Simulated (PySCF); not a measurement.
# NMR shielding calculation of C$_{3}$H$_{7}$Al

The run: NMR shielding calculation of C$_{3}$H$_{7}$Al, SMILES [AlH2][CH]1CC1. Method and program: GIAO PBE0/pcSseg-1 NMR shielding, non-relativistic, gas phase (PySCF 2.14.0).

The geometry comes from this level: GFN2-xTB. Figures and captions count atoms from 1; the log counts them from 0 in places.

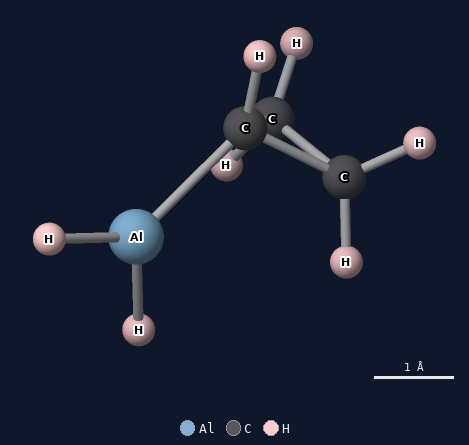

Fig. 1: The structure as given in the input (ball-and-stick view, seen at a tilt). Sticks mark near contacts.

**Results in brief**

```json
{"quantity": "outcome", "value": "converged"}
{"quantity": "total energy", "value": "−360.616729 hartree"}
{"quantity": "HOMO", "value": "−7.55 eV"}
{"quantity": "LUMO", "value": "−1.28 eV"}
{"quantity": "dipole moment", "value": "0.83 D"}
{"quantity": "isotropic shielding, Al", "value": "279.9 ppm"}
{"quantity": "isotropic shielding, C", "value": "186.2 to 189.5 ppm"}
{"quantity": "isotropic shielding, H", "value": "26.2 to 31.9 ppm"}
{"quantity": "hardware", "value": "1 CPU thread, shared host"}
{"quantity": "wall time", "value": "7.1 s"}
{"quantity": "peak memory", "value": "0.51 GiB"}
```

**Notes**

Settings chosen away from the usual ones: PBE0/pcSseg-1.

**The input**
```
{"job": {"kind": "nmr", "xc": "PBE0", "basis": "pcSseg-1", "pop": true}, "charge": 0, "multiplicity": 1}
Al     1.809210     0.011671     0.243425
C     -0.081637    -0.398754     0.646603
C     -0.874503    -0.558671    -0.642068
C     -0.987675     0.705500     0.124263
H      2.049675     0.828257    -1.055655
H      3.059686    -0.385930     1.064426
H     -0.503172    -0.947106     1.488733
H     -1.713538    -1.239074    -0.658675
H     -0.328206    -0.517822    -1.580446
H     -1.907191     0.919247     0.649143
H     -0.517226     1.585354    -0.305712
```

The first line tells a small driver script what to run in PySCF; the rest is the geometry in Å.

Run as:
```bash
OMP_NUM_THREADS=1 python <driver script> task.json out
```

**What the program printed**
```
coarse grid: 9224 points
cycle   1  E = -360.5576575517  dE =  2.845e-01  |g| = 3.495e-01  |ddm| = 2.853e+00
cycle   2  E = -360.5413214151  dE =  1.634e-02  |g| = 4.401e-01  |ddm| = 6.714e-01
cycle   3  E = -360.5927123930  dE = -5.139e-02  |g| = 3.445e-02  |ddm| = 4.048e-01
cycle   4  E = -360.5929956828  dE = -2.833e-04  |g| = 9.733e-03  |ddm| = 4.350e-02
cycle   5  E = -360.5930104839  dE = -1.480e-05  |g| = 5.344e-03  |ddm| = 1.374e-02
cycle   6  E = -360.5930175413  dE = -7.057e-06  |g| = 6.024e-04  |ddm| = 4.830e-03
final grid: 83120 points
cycle   7  E = -360.6167165249  dE = -1.626e-05  |g| = 6.758e-03  |ddm| = 1.755e-02
cycle   8  E = -360.6167084127  dE =  8.112e-06  |g| = 8.814e-03  |ddm| = 1.273e-02
cycle   9  E = -360.6167285449  dE = -2.013e-05  |g| = 3.233e-04  |ddm| = 7.289e-03
cycle  10  E = -360.6167285620  dE = -1.711e-08  |g| = 1.308e-04  |ddm| = 3.622e-04
cycle  11  E = -360.6167285659  dE = -3.850e-09  |g| = 3.821e-05  |ddm| = 1.393e-04
cycle  12  E = -360.6167285662  dE = -3.489e-10  |g| = 4.431e-06  |ddm| = 4.512e-05
```

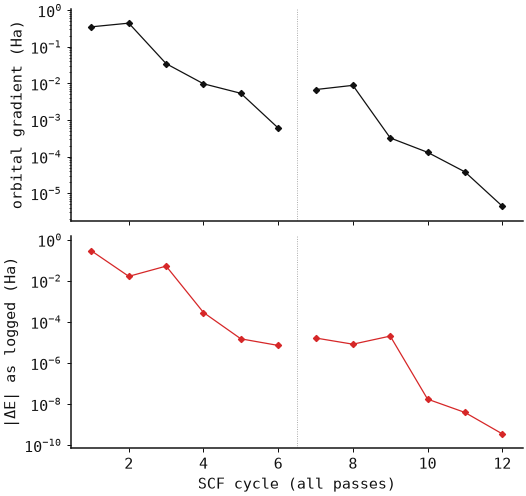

Fig. 2: Convergence of the self-consistent field: orbital gradient and size of the energy change against the SCF cycle. The dotted line marks the change from a coarse to the final integration grid. The first 6 cycles use a coarse grid, the final grid takes over at cycle 7, and the field converges after 12 cycles in all.

```
converged SCF energy = -360.6167285662

GIAO shielding tensors (ppm)
atom      isotropic    diamagn.    paramagn.     s11        s22        s33       span
  0 Al     279.904     794.854    -514.951    209.964    279.282    350.465    140.501
  1 C      189.458     252.039     -62.581    139.664    194.236    234.473     94.808
  2 C      186.292     250.803     -64.511    158.050    180.095    220.730     62.679
  3 C      186.177     250.779     -64.602    157.941    179.990    220.600     62.659
  4 H       27.232      29.349      -2.117     24.698     25.812     31.184      6.485
  5 H       26.180      28.522      -2.343     23.453     23.879     31.207      7.755
  6 H       31.852      30.968       0.884     25.703     27.220     42.634     16.931
  7 H       30.840      30.300       0.540     24.964     26.578     40.979     16.015
  8 H       31.295      31.089       0.206     24.680     28.038     41.165     16.485
  9 H       30.843      30.303       0.540     24.969     26.584     40.978     16.009
 10 H       31.288      31.083       0.205     24.673     28.029     41.163     16.491
```

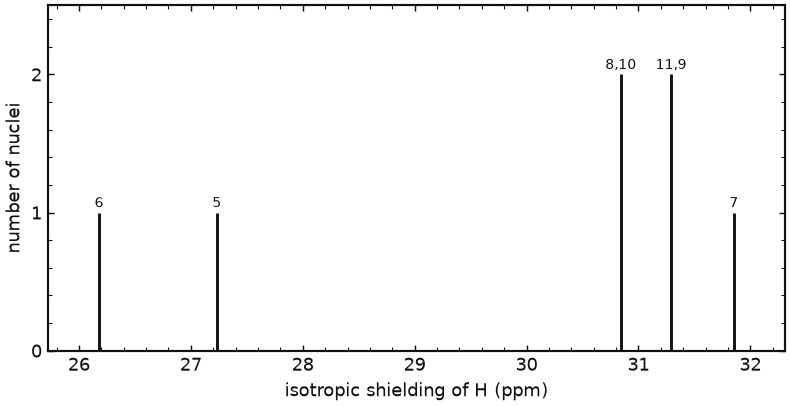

Fig. 3: Isotropic shieldings of the hydrogen nuclei in this fixed geometry, labelled by atom number; shielding grows to the right, so chemical shift grows to the left. The least shielded is H6 (26.2 ppm), the most shielded H7 (31.9 ppm).

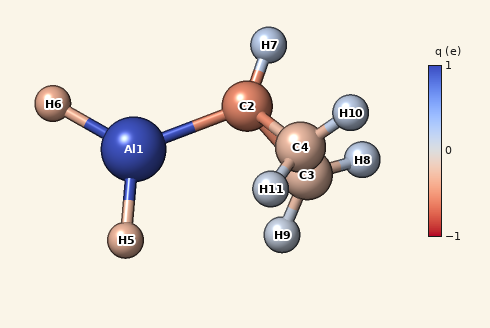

Fig. 4: ESP-fitted charges, as the colour of each atom (ball-and-stick view, seen at a tilt; atoms are numbered from 1 in the order of the input). By element: Al +0.95, C −0.54 to −0.24 and H −0.34 to +0.18 e.

Hardware: one thread of Arm Neoverse V1. The machine was shared with other jobs.
